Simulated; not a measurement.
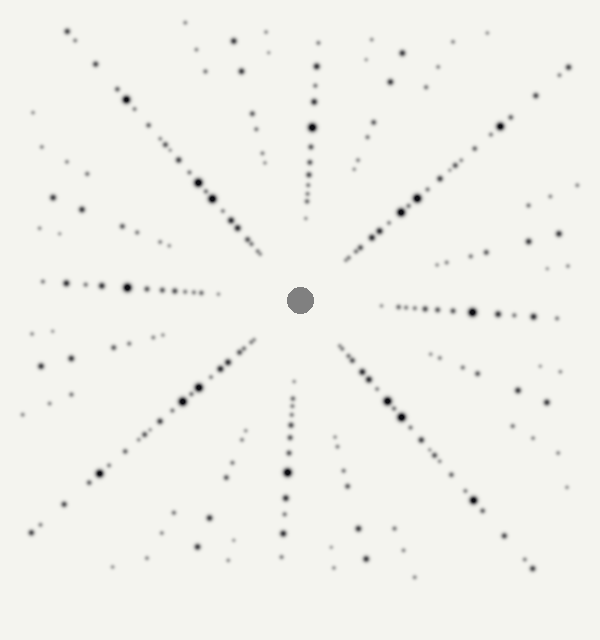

Simulated back-reflection Laue pattern (white X-rays, 0.45 to 2.2 Å, flat plate covering ±45° about the beam, kinematic intensities, seen from the source).

What symmetry does the pattern show?

Answer. 4mm: a fourfold axis with mirror lines.

The crystal is ThNCl, space group P4/nmm (No. 129), a = 4.04 Å, c = 6.89 Å. Structure: coordinates from a relaxation in a fixed cell with DFT PBEsol, scalar-relativistic, plane waves, PAW; the starting structure was generated, so it need not be a known form of this composition.

Which direction points towards the source?

Answer. [001] or one equivalent to it by a rotation of the Laue group. In Laue class 4/mmm no other family of directions with a member of indices 0 and ±1 has this symmetry.

Time and hardware: the PBEsol relaxation behind this (6 atoms in its input) took 7.7 s (wall time) on 4 threads (processor not recorded). The program was a development build.
